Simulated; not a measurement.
**RbH2: a trial structure relaxed**

Aim: relax a trial structure of RbH2 and see where it ends.

Program: an electronic-structure code. Level of theory: DFT PBE, scalar-relativistic, plane waves, PAW. These are calculated values, not measurements.

2 further runs of the same task are left out: 2 that didn't finish.

## (1) The system as given

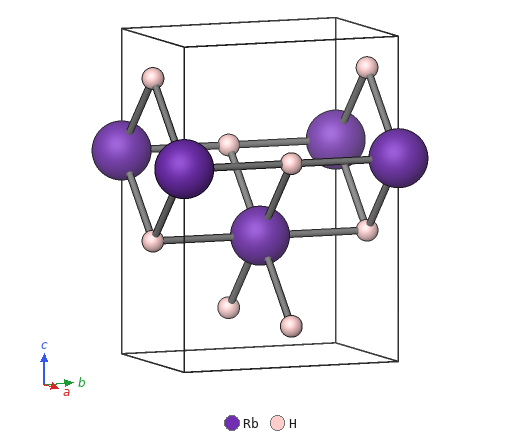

The starting structure, seen slightly off an axis (rubidium purple, hydrogen pink). Atoms on the faces are drawn again on the opposite ones.

Coordinates:

```cif
data_structure
_symmetry_space_group_name_H-M 'P 1'
_symmetry_Int_Tables_number 1
_cell_length_a 4.3285
_cell_length_b 6.1215
_cell_length_c 8.6570
_cell_angle_alpha 90.000
_cell_angle_beta 90.000
_cell_angle_gamma 90.000
_cell_volume 229.38
loop_
_atom_site_label
_atom_site_type_symbol
_atom_site_fract_x
_atom_site_fract_y
_atom_site_fract_z
_atom_site_occupancy
Rb1 Rb 0.00000 0.00000 0.62500 1
Rb2 Rb 0.50000 0.50000 0.37500 1
H1 H 0.00000 0.50000 0.62500 1
H2 H 0.50000 0.00000 0.37500 1
H3 H 0.00000 0.50000 0.12500 1
H4 H 0.50000 0.00000 0.87500 1
```

Recipe of the guess: ordered vacancies on the cation sites of rock salt (Pmmn, No. 59). Lengths come from tabulated atomic sizes and are only a guess.

## (2) A first look at the guess

input.yaml

```yaml
crystal:
  lattice:
    - [4.32852233, 0.0, 0.0]
    - [0.0, 6.12145499, 0.0]
    - [0.0, 0.0, 8.65704467]
  atoms:
    - { symbol: Rb, position: [0.0, 0.0, 0.625] }
    - { symbol: Rb, position: [0.5, 0.5, 0.375] }
    - { symbol: H, position: [0.0, 0.5, 0.625] }
    - { symbol: H, position: [0.5, 0.0, 0.375] }
    - { symbol: H, position: [0.0, 0.5, 0.125] }
    - { symbol: H, position: [0.5, 0.0, 0.875] }
basis:
  ecutwfc: 420
kpoints:
  mp_grid: { grid: [4, 4, 2] }
hamiltonian:
  xc: pbe
scf:
  occupations: { method: gaussian, width: 0.1 }
  lower_state_search: "off"
output:
  forces: true
  stress: true
  eigenvalues: true
```

Command:

```
dft run input.yaml --threads 1 --pin off --max-ram 2048MiB --backend cpu --events-out ev --progress --plain --runs-dir out
```

Log, cut to the lines that bear on the results:

```text
Warning: RAYON_NUM_THREADS=1 ignored (pool sized by the plan → 1); use --threads N
[...]
Pseudopotentials: kind: paw
Pseudopotential: Rb, paw, valence charge 9, recommended cutoff 420 eV (normal), Rb.paw
Pseudopotential: H, paw, valence charge 1, recommended cutoff 420 eV (normal), H.paw
Functional definition: PBE
[...]
Crystal: 6 atoms, lattice volume = 229.384 Å³
Basis set: ecut = 420 eV, 4495 PW (Γ), exchange–correlation on 60×90×120 points (8 copies of the dense FFT grid, shifted against one another)
Bands: 17, of which v1, the nominal top of the filled ones, is band 11 counted from 1 (10 counted from 0)
Symmetry: 8 space group operations
Space group: Pmmn (ITA 59), of the structure as read, at distance tolerance 6.1e-5 Å
[...]
--- Forces (eV/Å), atoms counted from 1 ---
  atom   1  Rb     0.00000000     0.00000000     0.30460018
  atom   2  Rb     0.00000000     0.00000000    -0.30460018
  atom   3  H      0.00000000     0.00000000    -0.35153343
  atom   4  H      0.00000000     0.00000000     0.35153343
  atom   5  H      0.00000000     0.00000000     0.19924968
  atom   6  H      0.00000000     0.00000000    -0.19924968
[...]
--- Stress (GPa, compression-positive) ---
       -0.164798       0.000000       0.000000
        0.000000      -0.894033       0.000000
        0.000000       0.000000      -1.476053
  P = ⅓ Tr σ = -0.8450 GPa (-8.450 kbar)
--- Band table (eV; the first three rows and the last of 18) ---
  k-point 0: bands = ["-27.9618", "-27.9411", "-12.1321", "-12.0645", "-12.0067", "-11.9933", "-11.9466", "-11.9370", "-3.2085", "-2.3007", "-2.1440", "-2.1135", "2.8128", "3.1534", "3.8158", "4.5589", "4.7736"]
[...]
```

Wall time 3.5 s (1 thread of Arm Neoverse V2, shared host); peak memory 0.39 GiB.

The probe gives pressure -0.8 GPa, largest force 0.35 eV/Å, gap on this mesh none (metal). The coarse relaxation is skipped.

## (3) Relaxation on the finer mesh

input.yaml: that of step 2 with these lines changed.

```diff
@@ -15,3 +15,3 @@
 kpoints:
-  mp_grid: { grid: [4, 4, 2] }
+  mp_grid: { grid: [10, 6, 6] }
 hamiltonian:
@@ -20,3 +20,2 @@
   occupations: { method: gaussian, width: 0.1 }
-  lower_state_search: "off"
 output:
@@ -25 +24,6 @@
   eigenvalues: true
+relax:
+  adjacent_minimum: "off"
+  f_tol: 0.01
+  max_steps: 80
+  cell: { stress_tol: 0.05 }
```

Command:

```
dft run input.yaml --threads 1 --pin off --max-ram 2048MiB --backend cpu --events-out ev --progress --plain --runs-dir out
```

Log:

```text
Warning: RAYON_NUM_THREADS=1 ignored (pool sized by the plan → 1); use --threads N
Engine: dft, aarch64-unknown-linux-gnu
Pseudopotentials: kind: paw
Pseudopotential: Rb, paw, valence charge 9, recommended cutoff 420 eV (normal), Rb.paw
Pseudopotential: H, paw, valence charge 1, recommended cutoff 420 eV (normal), H.paw
Functional definition: PBE
  parameter kappa = 0.804
  parameter beta = 0.06672455060314922
  exchange = pbe_x(kappa = kappa, mu = beta*pi^2/3)
  correlation = pbe_c(beta = beta)
Crystal: 6 atoms, lattice volume = 229.384 Å³
Basis set: ecut = 420 eV, 4495 PW (Γ), exchange–correlation on 60×90×120 points (8 copies of the dense FFT grid, shifted against one another)
Bands: 17, of which v1, the nominal top of the filled ones, is band 11 counted from 1 (10 counted from 0)
Symmetry: 8 space group operations
Space group: Pmmn (ITA 59), of the structure as read, at distance tolerance 6.1e-5 Å
k-points: 96 of 360
Non-local potential: Rb, projectors of the file, l = 0: 3, l = 1: 2, l = 2: 2
Non-local potential: H, projectors of the file, l = 0: 2, l = 1: 1
PAW form: soft (Blöchl's): semilocal exchange-correlation on the pseudo side does not see the compensation charge
PAW one-centre angular grid: Rb, 110 points (default); XC on 64 Gauss nodes
PAW one-centre angular grid: H, 110 points (default); XC on 64 Gauss nodes
Initial density: superposition of atomic densities (neutral atoms: chi_scale 0, normalization atom), corrected by the library's trained network
Initial wavefunctions: pseudopotential atomic-orbital guess
Functional: x = pbe(κ = 0.804, μ = 0.2195149727645171), c = pbe(β = 0.06672455060314922)
SCF iter   1: F=—  HF=-6592.797508 eV  |F-HF|=—  |Δ(HF+E_count)|=         —  Δρ=7.69e-3  dr2=3.76e-1  ethr=1.77e-3  ⟨swp⟩=8.8  Hψ=10467  notcnv=0  defer=18
preconditioner: auto → LDOS  [metal: Δε(μ)=0.003 eV  Ē_g=11.460 eV  σ=0.100 eV  W_gap=0.02  n_scr=24 (ndim 8)  ℏωp=10.4 eV  f_vac=0.238  D(μ)=15.37/eV (n_scr^D=174)  β→1.0]
SCF iter   2: F=—  HF=-6592.784926 eV  |F-HF|=—  |Δ(HF+E_count)|=   1.26e-2  Δρ=2.49e-3  dr2=3.28e-2  ethr=1.71e-3  ⟨swp⟩=2.0  Hψ=2784  notcnv=0  defer=96
SCF iter   3: F=—  HF=-6592.789437 eV  |F-HF|=—  |Δ(HF+E_count)|=   4.51e-3  Δρ=4.38e-4  dr2=6.07e-4  ethr=1.49e-4  ⟨swp⟩=2.0  Hψ=1920  notcnv=0  defer=96
SCF iter   4: F=—  HF=-6592.789700 eV  |F-HF|=—  |Δ(HF+E_count)|=   2.63e-4  Δρ=3.50e-4  dr2=6.68e-4  ethr=2.76e-6  ⟨swp⟩=3.0  Hψ=2582  notcnv=0  defer=96
SCF iter   5: F=—  HF=-6592.789718 eV  |F-HF|=—  |Δ(HF+E_count)|=   1.75e-5  Δρ=1.24e-4  dr2=5.77e-5  ethr=2.76e-6  ⟨swp⟩=1.0  Hψ=1536  notcnv=0  defer=96
SCF iter   6: F=—  HF=-6592.789681 eV  |F-HF|=—  |Δ(HF+E_count)|=   3.63e-5  Δρ=8.14e-5  dr2=2.41e-5  ethr=2.62e-7  ⟨swp⟩=2.5  Hψ=2406  notcnv=0  defer=96
SCF iter   7: F=—  HF=-6592.789680 eV  |F-HF|=—  |Δ(HF+E_count)|=   9.74e-7  Δρ=3.23e-5  dr2=3.92e-6  ethr=1.09e-7  ⟨swp⟩=3.0  Hψ=2605  notcnv=0  defer=96
SCF iter   8: F=—  HF=-6592.789681 eV  |F-HF|=—  |Δ(HF+E_count)|=   7.25e-7  Δρ=8.57e-6  dr2=4.83e-7  ethr=1.78e-8  ⟨swp⟩=2.1  Hψ=1872  notcnv=0  defer=96
SCF iter   9: F=-6592.789681 eV  HF=-6592.789681 eV  |F-HF|=3.01e-8  |Δ(HF+E_count)|=   7.34e-8  Δρ=2.72e-6  dr2=4.43e-8  ethr=4.55e-10  ⟨swp⟩=10.3  Hψ=8925  notcnv=0
SCF 1 converged in 9 iterations: F = -6592.789681 eV  dr2 = 4.43e-8
relax step   1: F+E_penalty+E_count = -6592.78968106 eV  Δ(F+E_penalty+E_count) = +0.000e0 eV  max|allowed force component| = 3.486e-1 eV/Å  Δτ_max = 0.0000 Å  P = -0.850 GPa  Ω = 229.384 Å³  (9 SCF iters, dr2 threshold 1.00e-7 eV, accepted)
[... from here on, the SCF cycles and remarks between the steps are left out, and one step in 2 is shown ...]
relax step   2: F+E_penalty+E_count = -6593.00728265 eV  Δ(F+E_penalty+E_count) = -2.176e-1 eV  max|allowed force component| = 2.483e-1 eV/Å  Δτ_max = 0.1949 Å  P = -0.747 GPa  Ω = 225.369 Å³  energy of the carried Pulay correction = +7.579e-4 eV  (9 SCF iters, dr2 threshold 6.00e-7 eV, accepted)
relax step   4: F+E_penalty+E_count = -6593.33868397 eV  Δ(F+E_penalty+E_count) = -1.307e-1 eV  max|allowed force component| = 1.175e-1 eV/Å  Δτ_max = 0.1949 Å  P = -0.189 GPa  Ω = 202.429 Å³  energy of the carried Pulay correction = +5.358e-3 eV  (9 SCF iters, dr2 threshold 6.00e-7 eV, accepted)
relax step   6: F+E_penalty+E_count = -6593.64531197 eV  Δ(F+E_penalty+E_count) = -1.769e-1 eV  max|allowed force component| = 1.670e-1 eV/Å  Δτ_max = 0.1955 Å  P = +0.042 GPa  Ω = 183.706 Å³  energy of the carried Pulay correction = +9.493e-3 eV  (8 SCF iters, dr2 threshold 6.00e-7 eV, accepted)
relax step   8: F+E_penalty+E_count = -6594.26655017 eV  Δ(F+E_penalty+E_count) = -3.657e-1 eV  max|allowed force component| = 4.164e-1 eV/Å  Δτ_max = 0.1923 Å  P = -0.458 GPa  Ω = 168.810 Å³  energy of the carried Pulay correction = +1.306e-2 eV  (8 SCF iters, dr2 threshold 6.00e-7 eV, accepted)
relax step  10: F+E_penalty+E_count = -6595.24740371 eV  Δ(F+E_penalty+E_count) = -5.504e-1 eV  max|allowed force component| = 7.989e-1 eV/Å  Δτ_max = 0.1950 Å  P = -0.633 GPa  Ω = 149.247 Å³  energy of the carried Pulay correction = +1.818e-2 eV  (9 SCF iters, dr2 threshold 6.00e-7 eV, accepted)
relax step  12: F+E_penalty+E_count = -6596.76621832 eV  Δ(F+E_penalty+E_count) = -8.012e-1 eV  max|allowed force component| = 1.179e0 eV/Å  Δτ_max = 0.1949 Å  P = +1.131 GPa  Ω = 133.509 Å³  energy of the carried Pulay correction = +2.268e-2 eV  (8 SCF iters, dr2 threshold 6.00e-7 eV, accepted)
relax step  14: F+E_penalty+E_count = -6596.98159910 eV  Δ(F+E_penalty+E_count) = -2.154e-1 eV  max|allowed force component| = 9.386e-1 eV/Å  Δτ_max = 0.0745 Å  P = +1.209 GPa  Ω = 140.006 Å³  energy of the carried Pulay correction = +2.078e-2 eV  (10 SCF iters, accepted)
relax step  16: F+E_penalty+E_count = -6597.27222194 eV  Δ(F+E_penalty+E_count) = -1.276e-1 eV  max|allowed force component| = 5.180e-1 eV/Å  Δτ_max = 0.1103 Å  P = +1.437 GPa  Ω = 161.595 Å³  energy of the carried Pulay correction = +1.489e-2 eV  (7 SCF iters, dr2 threshold 6.00e-7 eV, accepted)
relax step  18: F+E_penalty+E_count = -6597.46305581 eV  Δ(F+E_penalty+E_count) = -6.647e-2 eV  max|allowed force component| = 1.679e-1 eV/Å  Δτ_max = 0.2000 Å  P = +0.178 GPa  Ω = 199.296 Å³  energy of the carried Pulay correction = +6.025e-3 eV  (7 SCF iters, dr2 threshold 6.00e-7 eV, accepted)
relax step  20: F+E_penalty+E_count = -6597.54373811 eV  Δ(F+E_penalty+E_count) = -3.811e-2 eV  max|allowed force component| = 1.954e-1 eV/Å  Δτ_max = 0.1956 Å  P = -0.063 GPa  Ω = 219.412 Å³  energy of the carried Pulay correction = +1.907e-3 eV  (7 SCF iters, dr2 threshold 6.00e-7 eV, accepted)
relax step  22: F+E_penalty+E_count = -6597.62504401 eV  Δ(F+E_penalty+E_count) = -4.411e-2 eV  max|allowed force component| = 6.048e-2 eV/Å  Δτ_max = 0.1932 Å  P = -0.019 GPa  Ω = 231.318 Å³  energy of the carried Pulay correction = -3.602e-4 eV  (7 SCF iters, dr2 threshold 6.00e-7 eV, accepted)
relax step  24: F+E_penalty+E_count = -6597.71948746 eV  Δ(F+E_penalty+E_count) = -5.011e-2 eV  max|allowed force component| = 4.649e-2 eV/Å  Δτ_max = 0.1950 Å  P = +0.017 GPa  Ω = 246.577 Å³  energy of the carried Pulay correction = -3.100e-3 eV  (6 SCF iters, dr2 threshold 6.00e-7 eV, accepted)
relax step  26: F+E_penalty+E_count = -6597.79119760 eV  Δ(F+E_penalty+E_count) = -3.155e-2 eV  max|allowed force component| = 1.554e-1 eV/Å  Δτ_max = 0.1639 Å  P = -0.052 GPa  Ω = 263.974 Å³  energy of the carried Pulay correction = -6.019e-3 eV  (6 SCF iters, dr2 threshold 6.00e-7 eV, accepted)
relax step  28: F+E_penalty+E_count = -6597.83128145 eV  Δ(F+E_penalty+E_count) = -2.305e-2 eV  max|allowed force component| = 1.872e-1 eV/Å  Δτ_max = 0.1368 Å  P = +0.006 GPa  Ω = 275.404 Å³  energy of the carried Pulay correction = -7.827e-3 eV  (7 SCF iters, dr2 threshold 6.00e-7 eV, accepted)
relax step  30: F+E_penalty+E_count = -6597.86951261 eV  Δ(F+E_penalty+E_count) = -1.971e-2 eV  max|allowed force component| = 3.927e-2 eV/Å  Δτ_max = 0.0412 Å  P = -0.072 GPa  Ω = 273.453 Å³  energy of the carried Pulay correction = -7.524e-3 eV  (6 SCF iters, dr2 threshold 3.46e-7 eV, accepted)
relax step  32: F+E_penalty+E_count = -6597.91137926 eV  Δ(F+E_penalty+E_count) = -2.003e-2 eV  max|allowed force component| = 5.642e-2 eV/Å  Δτ_max = 0.1428 Å  P = -0.049 GPa  Ω = 252.788 Å³  energy of the carried Pulay correction = -4.166e-3 eV  (7 SCF iters, dr2 threshold 1.59e-7 eV, accepted)
relax step  34: F+E_penalty+E_count = -6597.93710275 eV  Δ(F+E_penalty+E_count) = -1.418e-2 eV  max|allowed force component| = 3.274e-2 eV/Å  Δτ_max = 0.0674 Å  P = +0.027 GPa  Ω = 236.580 Å³  energy of the carried Pulay correction = -1.325e-3 eV  (6 SCF iters, dr2 threshold 6.00e-7 eV, accepted)
relax step  36: F+E_penalty+E_count = -6597.94482119 eV  Δ(F+E_penalty+E_count) = -1.503e-3 eV  max|allowed force component| = 6.884e-3 eV/Å  Δτ_max = 0.0284 Å  P = +0.037 GPa  Ω = 233.558 Å³  energy of the carried Pulay correction = -7.737e-4 eV  (5 SCF iters, dr2 threshold 6.00e-7 eV, accepted)
relax step  38: F+E_penalty+E_count = -6597.94484769 eV  Δ(F+E_penalty+E_count) = -1.905e-5 eV  max|allowed force component| = 1.863e-2 eV/Å  Δτ_max = 0.0076 Å  P = +0.012 GPa  Ω = 236.524 Å³  energy of the carried Pulay correction = -1.315e-3 eV  (6 SCF iters, dr2 threshold 1.40e-8 eV, accepted)
relax step  40: F+E_penalty+E_count = -6597.94473517 eV  Δ(F+E_penalty+E_count) = +4.423e-6 eV  max|allowed force component| = 4.589e-3 eV/Å  Δτ_max = 0.0010 Å  P = -0.003 GPa  Ω = 238.966 Å³  energy of the carried Pulay correction = -1.756e-3 eV  (5 SCF iters, dr2 threshold 6.54e-9 eV, accepted)
relax step  42: F+E_penalty+E_count = -6597.99139297 eV  Δ(F+E_penalty+E_count) = -7.776e-3 eV  max|allowed force component| = 6.061e-2 eV/Å  Δτ_max = 0.0211 Å  P = +0.073 GPa  Ω = 246.999 Å³  energy of the carried Pulay correction = -2.020e-3 eV  (6 SCF iters, dr2 threshold 1.78e-7 eV, accepted)
relax step  44: F+E_penalty+E_count = -6597.99121369 eV  Δ(F+E_penalty+E_count) = +1.296e-4 eV  max|allowed force component| = 1.828e-2 eV/Å  Δτ_max = 0.0224 Å  P = -0.013 GPa  Ω = 262.150 Å³  energy of the carried Pulay correction = -6.573e-3 eV  (5 SCF iters, dr2 threshold 2.20e-7 eV, accepted)
relax step  46: F+E_penalty+E_count = -6597.99105427 eV  Δ(F+E_penalty+E_count) = -4.947e-5 eV  max|allowed force component| = 2.008e-3 eV/Å  Δτ_max = 0.0022 Å  P = -0.007 GPa  Ω = 263.446 Å³  energy of the carried Pulay correction = -7.005e-3 eV  (7 SCF iters, accepted)
relax step  48: F+E_penalty+E_count = -6598.00040669 eV  Δ(F+E_penalty+E_count) = -8.928e-3 eV  max|allowed force component| = 4.943e-3 eV/Å  Δτ_max = 0.0000 Å  P = +0.005 GPa  Ω = 262.514 Å³  stress off target by 3.68e-2 GPa  SCF on the basis re-selected at this cell (its energy is not comparable with the rows above)  (8 SCF iters)
[... 1 line left out ...]
SCF converged after 8 iterations
Free energy (F): -6598.000407 eV
Harris-Foulkes:  -6598.000407 eV  (|F-HF|=2.73e-12)
Internal energy: -6597.992058 eV  (E = F + TS)
E sigma→0 (E₀):  -6597.996232 eV
Entropy (-TS):   -0.008349 eV (-1.392 meV/atom)
Fermi energy:    1.068015 eV
--- Per-component energies (eV) ---
  E_band       = -285.156533
  E_kinetic    = 434.758003
  E_local      = -1646.835633  (includes V_loc(G=0)·N_el)
  E_nonlocal   = 353.945638
  E_hartree    = 482.464994
  E_xc         = -293.466314
  E_vxc        = -315.205321  (∫ρ·V_xc dr)
  E_paw        = -5238.307903  (= ΣΔE_a)
  E_vpaw       = -76.744214  (= ΣTr[D̂ρ^β])
  E_aug_tail   = -0.004953  (compensation charges beyond the density's cutoff)
  E_ewald      = -690.545890
  E_smearing   = -0.008349  (= −TS)
  E_closure    = -0.000000  (closes the sum)
  Σ components = -6598.000407   (vs F -6598.000407, Δ=0.00e0)
--- Forces (eV/Å), atoms counted from 1 ---
  atom   1  Rb     0.00000000    -0.00000000     0.00001947
  atom   2  Rb    -0.00000000     0.00000000    -0.00001947
  atom   3  H     -0.00000000    -0.00000000     0.00477663
  atom   4  H      0.00000000     0.00000000    -0.00477663
  atom   5  H      0.00000000    -0.00000000    -0.00494289
  atom   6  H     -0.00000000     0.00000000     0.00494289
  max |Σ_I F_I| component: 0.00e0 eV/Å
--- Stress (GPa, compression-positive) ---
       -0.009828      -0.000000      -0.000000
       -0.000000      -0.012778      -0.000000
       -0.000000      -0.000000       0.036822
  P = ⅓ Tr σ = 0.0047 GPa (0.047 kbar)
--- Band table (eV; the first three rows and the last of 96) ---
  k-point 0: bands = ["-28.0585", "-28.0565", "-12.1783", "-12.1336", "-12.1039", "-12.0946", "-12.0921", "-12.0838", "-7.4110", "-6.5837", "-0.6349", "0.1778", "2.4419", "2.4499", "3.2469", "3.7239", "4.4207"]
  k-point 1: bands = ["-28.0585", "-28.0565", "-12.1782", "-12.1336", "-12.1039", "-12.0946", "-12.0921", "-12.0838", "-7.4109", "-6.5837", "-0.6625", "0.2512", "2.0497", "2.8476", "3.2306", "3.7556", "4.3342"]
  k-point 2: bands = ["-28.0585", "-28.0565", "-12.1781", "-12.1338", "-12.1039", "-12.0946", "-12.0921", "-12.0838", "-7.4108", "-6.5837", "-0.7098", "0.4095", "1.7177", "3.1865", "3.2233", "3.8160", "4.1320"]
  k-point 95: bands = ["-28.0510", "-28.0510", "-12.1915", "-12.1915", "-12.1648", "-12.1648", "-12.1356", "-12.1356", "-6.9473", "-6.9473", "1.9952", "1.9952", "2.7252", "2.7252", "3.0663", "3.0663", "3.1368"]
--- Relaxed structure (46 steps of the walk, 45 accepted, 2 SCFs on fresh bases) ---
  F+E_penalty+E_count = -6598.00040669 eV   max|allowed force component| = 4.943e-3 eV/Å   (the final SCF, on the basis selected at the relaxed cell)
  cell:  # Å, volume = 262.5144 Å³
    - [4.785801207101745, 0.0, 0.0]
    - [0.0, 4.658854928733539, 0.0]
    - [0.0, 0.0, 11.773869270813647]
  atoms:
    - { symbol: Rb, position: [3.8092139003783203e-35, 2.9085929945643398e-36, 0.8351123059772666] }
    - { symbol: Rb, position: [0.5, 0.5000000000000001, 0.16488769402273384] }
    - { symbol: H, position: [1.810462880407946e-35, 0.5000000000000001, 0.5314882795202287] }
    - { symbol: H, position: [0.5, -8.705295934435522e-37, 0.46851172047977174] }
    - { symbol: H, position: [-3.664376869945684e-35, 0.5000000000000001, 0.467332466295259] }
    - { symbol: H, position: [0.5, -1.1777753323059821e-37, 0.5326675337047411] }
```

It took 14 min on 1 thread of Arm Neoverse V2, shared host; peak memory 0.66 GiB.

Relaxation path:

| step | energy from step 1 (eV/cell) | largest force component (eV/Å) | pressure (GPa) | volume (Å³) |
| --- | --- | --- | --- | --- |
| 1 | 0.0000 | 0.3486 | -0.85 | 229.38 |
| 2 | -0.2176 | 0.2483 | -0.75 | 225.37 |
| 3 | -0.4183 | 0.1656 | -0.50 | 214.65 |
| 4 | -0.5490 | 0.1175 | -0.19 | 202.43 |
| 5 | -0.6787 | 0.1184 | 0.02 | 192.45 |
| 6 | -0.8556 | 0.1670 | 0.04 | 183.71 |
| 7 | -1.1112 | 0.2656 | -0.17 | 176.50 |
| 8 | -1.4769 | 0.4164 | -0.46 | 168.81 |
| 9 | -1.9073 | 0.5725 | -0.57 | 158.89 |
| 10 | -2.4577 | 0.7989 | -0.63 | 149.25 |
| 11 | -3.1754 | 1.1949 | -0.36 | 140.28 |
| 12 | -3.9765 | 1.1794 | 1.13 | 133.51 |
| 13 | -3.8655 | 3.6218 | 4.72 | 135.42 |
| 14 | -4.1919 | 0.9386 | 1.21 | 140.01 |
| 15 | -4.3549 | 0.4663 | 1.99 | 148.16 |
| 16 | -4.4825 | 0.5180 | 1.44 | 161.60 |
| 17 | -4.6069 | 0.3440 | 0.40 | 182.38 |
| 18 | -4.6734 | 0.1679 | 0.18 | 199.30 |
| 19 | -4.7159 | 0.1355 | 0.10 | 211.70 |
| 20 | -4.7541 | 0.1954 | -0.06 | 219.41 |
| 21 | -4.7913 | 0.1899 | 0.01 | 226.33 |
| 22 | -4.8354 | 0.0605 | -0.02 | 231.32 |
| 23 | -4.8797 | 0.1532 | 0.02 | 238.51 |
| 24 | -4.9298 | 0.0465 | 0.02 | 246.58 |
| 25 | -4.9700 | 0.1974 | 0.06 | 256.00 |
| 26 | -5.0015 | 0.1554 | -0.05 | 263.97 |
| 27 | -5.0186 | 0.4357 | 0.12 | 271.00 |
| 28 | -5.0416 | 0.1872 | 0.01 | 275.40 |
| 29 | -5.0601 | 0.0744 | -0.05 | 276.37 |
| 30 | -5.0798 | 0.0393 | -0.07 | 273.45 |
| 31 | -5.1017 | 0.0401 | -0.07 | 265.73 |
| 32 | -5.1217 | 0.0564 | -0.05 | 252.79 |
| 33 | -5.1332 | 0.2847 | -0.05 | 242.42 |
| 34 | -5.1474 | 0.0327 | 0.03 | 236.58 |
| 35 | -5.1536 | 0.1404 | 0.10 | 235.04 |
| 36 | -5.1551 | 0.0069 | 0.04 | 233.56 |
| 37 | -5.1551 | 0.0150 | 0.02 | 235.23 |
| 38 | -5.1552 | 0.0186 | 0.01 | 236.52 |
| 39 | -5.1551 | 0.0102 | 0.00 | 238.77 |
| 40 | -5.1551 | 0.0046 | 0.00 | 238.97 |
| 41 | -5.1939 | 0.0376 | 0.10 | 238.97 |
| 42 | -5.2017 | 0.0606 | 0.07 | 247.00 |
| 43 | -5.2017 | 0.0593 | 0.01 | 259.79 |
| 44 | -5.2015 | 0.0183 | -0.01 | 262.15 |
| 45 | -5.2013 | 0.0074 | -0.01 | 263.21 |
| 46 | -5.2014 | 0.0020 | -0.01 | 263.45 |
| 47 | -5.2018 | 0.0022 | 0.00 | 262.51 |
| 48 | -5.2107 | 0.0049 | 0.00 | 262.51 |

Step 1 is the start. Steps 41, 48 each repeat the geometry before them on a plane-wave basis chosen anew, so the energy can jump there without any move. Step 13 was tried and not accepted.

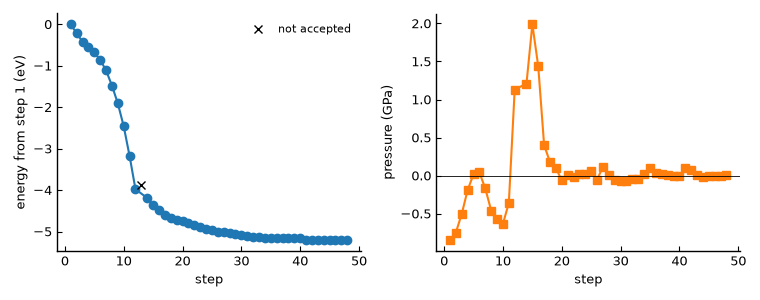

Energy and pressure along the relaxation.

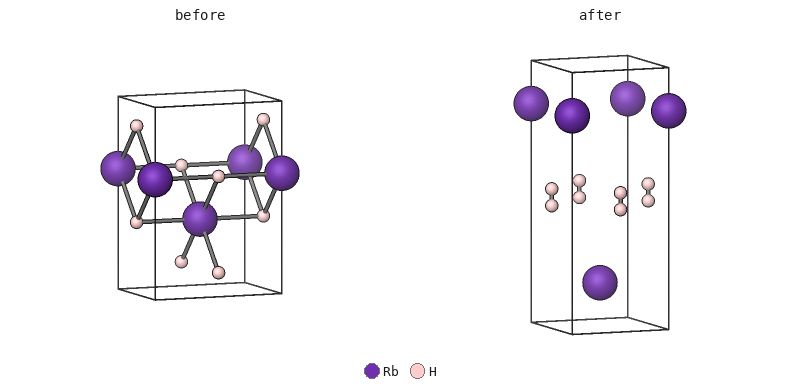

The structure before (left) and after (right) the relaxation, drawn at the same scale.

|  | before | after | change |
| --- | --- | --- | --- |
| a (Å) | 4.329 | 4.786 | +10.6 % |
| b (Å) | 6.121 | 4.659 | -23.9 % |
| c (Å) | 8.657 | 11.774 | +36.0 % |
| volume (Å³/atom) | 38.23 | 43.75 | +14.4 % |
| shortest distance (Å) | 3.061 | 0.755 | -75.3 % |
| space group (0.01 Å) | Pmmn | Pmmn | same |

Forces and stress were held to the start's 8 operations: a distortion of lower symmetry was not tested.

[end of part 1 of 2]
